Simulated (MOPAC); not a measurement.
# MNDO run of Si4H8 (SMILES [SiH2]1[SiH2][SiH2][SiH2]1)

What is the vertical ionisation energy of Si4H8 at MNDO? 

The calculation is run with MOPAC 23.2.5.

1 further run of the same task is left out (set aside as unsound or not needed).

### 1 The structure to begin with

The species is Si4H8 (12 atoms), meant as a singlet with charge 0. As SMILES, `[SiH2]1[SiH2][SiH2][SiH2]1`. The shape was relaxed beforehand at MNDO.

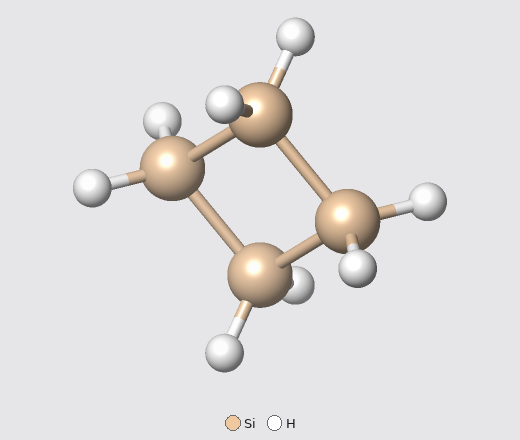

The structure, seen from a chosen angle (silicon light orange, hydrogen white).

### 2 Vibrational wavenumbers at MNDO

File job.mop:

```
force thermo(200,600,200) singlet mndo aux(precision=6) threads=1
frequencies of H8Si4
[SiH2]1[SiH2][SiH2][SiH2]1
Si    -0.235051 +1    -1.327931 +1     0.602463 +1
Si     1.130636 +1    -0.594680 +1    -0.886972 +1
Si     0.221012 +1     1.331815 +1    -0.600183 +1
Si    -1.144595 +1     0.598599 +1     0.889320 +1
H      0.388358 +1    -1.826396 +1     1.735108 +1
H     -1.109458 +1    -2.294192 +1     0.131808 +1
H      0.977838 +1    -1.133222 +1    -2.137137 +1
H      2.456743 +1    -0.671145 +1    -0.552311 +1
H      1.095266 +1     2.298417 +1    -0.129627 +1
H     -0.402349 +1     1.829633 +1    -1.733078 +1
H     -0.991273 +1     1.137399 +1     2.139379 +1
H     -2.470829 +1     0.675032 +1     0.555197 +1
```

On the command line:

```bash
mopac job.mop
```

job.out:

```text
MOPAC v23.2.5
MNDO CALCULATION RESULTS
[...]
           Empirical Formula: H8 Si4  =    12 atoms
      MOLECULAR POINT GROUP   :   D2h
[...]
 DIPOLE           X         Y         Z       TOTAL
 POINT-CHG.    -0.000    -0.000    -0.000     0.000
 HYBRID         0.000    -0.000    -0.000     0.000
 SUM            0.000    -0.000    -0.001     0.001
          GRADIENT NORM =   0.08624
[...]
          ZERO POINT ENERGY      45.005 KCAL/MOL
[...]
 FREQUENCY            96.15         Si 2 -- Si 3         +10.7% (323.9%)      0.0%
[...]
 FREQUENCY           219.72         Si 1 -- Si 3         +13.9% (172.3%)    100.0%
[...]
 FREQUENCY          2367.16         Si 2 -- H  8         +13.2% ( 36.2%)     98.0%
[...]
 FREQUENCY          2373.62         Si 1 -- H  6         +24.9% ( 49.6%)     98.1%
[...]
 FREQUENCY          2373.85         Si 4 -- H 11         +24.9% ( 49.6%)     98.2%
[...]
 FREQUENCY          2377.78         Si 3 -- H  9         +13.2% ( 36.1%)     98.1%
[...]
   TEMP. (K)   PARTITION FUNCTION   H.O.F.    ENTHALPY  HEAT CAPACITY ENTROPY
                                   KCAL/MOL   CAL/MOLE    CAL/K/MOL  CAL/K/MOL
 298.00  VIB.     0.1893D+02                  3061.7875    24.5807    16.1185
         ROT.     0.5367D+05                   888.2803     2.9808    24.6227
         INT.     0.1016D+07                  3950.0678    27.5615    40.7412
         TRA.     0.1277D+28                  1480.4672     4.9680    40.2693
         TOT.                       72.535    5430.5350    32.5295    81.0105
 200.00  VIB.     0.4042D+01                  1083.7048    15.1953     8.1941
         ROT.     0.2951D+05                   596.1613     2.9808    23.4340
[...]
           FORCE CONSTANT IN CARTESIAN COORDINATES (Millidynes/A)
    ATOM   CHEMICAL       X               Y               Z
   NUMBER   SYMBOL  FORCE CONSTANT  FORCE CONSTANT  FORCE CONSTANT
      1      Si        3.210979        3.312303        4.646700
      2      Si        3.603233        3.470579        4.773684
      3      Si        3.210979        3.312303        4.646700
      4      Si        3.603233        3.470579        4.773684
      5       H        0.709608        0.769546        2.208832
      6       H        0.709720        0.769505        2.208761
      7       H        0.802663        0.743184        2.229649
      8       H        0.802779        0.743222        2.229496
      9       H        0.709720        0.769505        2.208761
     10       H        0.709608        0.769546        2.208832
[...]
 * JOB ENDED NORMALLY *
[...]
```

Wall time 0.12 s (1 thread of Arm Neoverse V1, shared host).

### 3 The doublet cation: the energy at MNDO

File run.mop:

```
MNDO DOUBLET CHARGE=1 DISP 1SCF AUX(PRECISION=9) THREADS=1


Si    -0.235051 +1    -1.327931 +1     0.602463 +1
Si     1.130636 +1    -0.594680 +1    -0.886972 +1
Si     0.221012 +1     1.331815 +1    -0.600183 +1
Si    -1.144595 +1     0.598599 +1     0.889320 +1
H      0.388358 +1    -1.826396 +1     1.735108 +1
H     -1.109458 +1    -2.294192 +1     0.131808 +1
H      0.977838 +1    -1.133222 +1    -2.137137 +1
H      2.456743 +1    -0.671145 +1    -0.552311 +1
H      1.095266 +1     2.298417 +1    -0.129627 +1
H     -0.402349 +1     1.829633 +1    -1.733078 +1
H     -0.991273 +1     1.137399 +1     2.139379 +1
H     -2.470829 +1     0.675032 +1     0.555197 +1
```

On the command line:

```bash
mopac run.mop
```

run.out:

```text
MOPAC v23.2.5
MNDO CALCULATION RESULTS
[...]
           Empirical Formula: H8 Si4  =    12 atoms
      MOLECULAR POINT GROUP   :   D2h
[...]
     SCF FIELD WAS ACHIEVED
[...]
                              SUM =        267.93468 KCAL/MOL = FINAL HEAT OF FORMATION
          TOTAL ENERGY            =       -451.86494 EV
          ELECTRONIC ENERGY       =      -1711.57562 EV
          CORE-CORE REPULSION     =       1259.71068 EV
          COSMO AREA              =        161.86 SQUARE ANGSTROMS
          COSMO VOLUME            =        171.81 CUBIC ANGSTROMS
          IONIZATION POTENTIAL    =         14.081220 EV
          ALPHA SOMO LUMO (EV)    =        -14.081 -5.624
          BETA  SOMO LUMO (EV)    =        -14.443 -8.225
          NO. OF ALPHA ELECTRONS  =         12
          NO. OF BETA  ELECTRONS  =         11
          MOLECULAR WEIGHT        =        120.4052         POINT GROUP:  D2h
[...]
                             CARTESIAN COORDINATES
   1   Si       -0.235051000    -1.327931000     0.602463000
   2   Si        1.130636000    -0.594680000    -0.886972000
   3   Si        0.221012000     1.331815000    -0.600183000
   4   Si       -1.144595000     0.598599000     0.889320000
   5    H        0.388358000    -1.826396000     1.735108000
   6    H       -1.109458000    -2.294192000     0.131808000
   7    H        0.977838000    -1.133222000    -2.137137000
   8    H        2.456743000    -0.671145000    -0.552311000
   9    H        1.095266000     2.298417000    -0.129627000
  10    H       -0.402349000     1.829633000    -1.733078000
  11    H       -0.991273000     1.137399000     2.139379000
  12    H       -2.470829000     0.675032000     0.555197000
[...]
              NET ATOMIC CHARGES AND DIPOLE CONTRIBUTIONS
  ATOM NO.   TYPE          CHARGE      No. of ELECS.   s-Pop       p-Pop
    1         Si           0.393417        3.6066     1.17326     2.43333
    2         Si           0.961230        3.0388     1.13220     1.90657
    3         Si           0.393368        3.6066     1.17326     2.43338
    4         Si           0.961217        3.0388     1.13219     1.90660
    5          H          -0.173588        1.1736     1.17359
    6          H          -0.173634        1.1736     1.17363
    7          H          -0.253697        1.2537     1.25370
    8          H          -0.253720        1.2537     1.25372
    9          H          -0.173576        1.1736     1.17358
   10          H          -0.173619        1.1736     1.17362
   11          H          -0.253703        1.2537     1.25370
   12          H          -0.253696        1.2537     1.25370
 DIPOLE           X         Y         Z       TOTAL
 POINT-CHG.    -0.000     0.000     0.000     0.000
 HYBRID         0.000    -0.000    -0.000     0.001
 SUM            0.000    -0.000    -0.000     0.000
[...]
                    (S**2)  =    0.774086
[...]
 * JOB ENDED NORMALLY *
[...]
```

It took 0.04 s on 1 thread of Arm Neoverse V1, shared host.

### 4 Results

At MNDO:

| quantity | value |
| --- | --- |
| run 2, MNDO: heat of formation | 72.5 kcal/mol |
| run 2, MNDO: lowest harmonic wavenumber | 96 cm⁻¹ |
| run 2, MNDO: highest harmonic wavenumber | 2378 cm⁻¹ |
| run 2, MNDO: zero-point energy | 188.3 kJ/mol |
| doublet cation: total energy | -16.60573 Eh |
| doublet cation: HOMO energy (over α and β) | -14.08 eV |
| doublet cation: LUMO energy (over α and β) | -8.22 eV |
| doublet cation: heat of formation | 267.9 kcal/mol |
| doublet cation: ⟨S²⟩ | 0.774 |
| vertical ionisation energy (to the doublet cation) | 8.473 eV |

In words: Removing an electron at fixed nuclei costs 8.47 eV (195 kcal/mol). All 30 modes (run 2, MNDO) are real, so the shape is a minimum at this level.
